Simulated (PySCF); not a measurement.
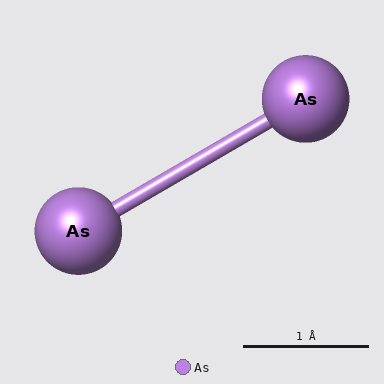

A diatomic species, drawn at its MP2/STO-3G bond length. Charge 0, singlet. Program: PySCF 2.14.0; non-relativistic.

Give the equilibrium distance and the harmonic wavenumber with CCSD(T)/STO-3G; CCSD/STO-3G; MP2/STO-3G; PBE/STO-3G; PBE0/STO-3G; TPSSh/STO-3G; r2SCAN/STO-3G; r2SCAN0/STO-3G; r2SCANh/STO-3G.

The species is As2.

```csv
level,r_e (Å),ω_e (cm⁻¹)
CCSD(T)/STO-3G,2.068,466
CCSD/STO-3G,2.067,466
MP2/STO-3G,2.106,404
PBE/STO-3G,2.000,510
PBE0/STO-3G,1.994,532
TPSSh/STO-3G,1.995,522
r2SCAN/STO-3G,1.995,522
r2SCAN0/STO-3G,1.990,539
r2SCANh/STO-3G,1.994,529
```

The run warned: fragment energies failed; spin symmetry breaks on the stretched side.
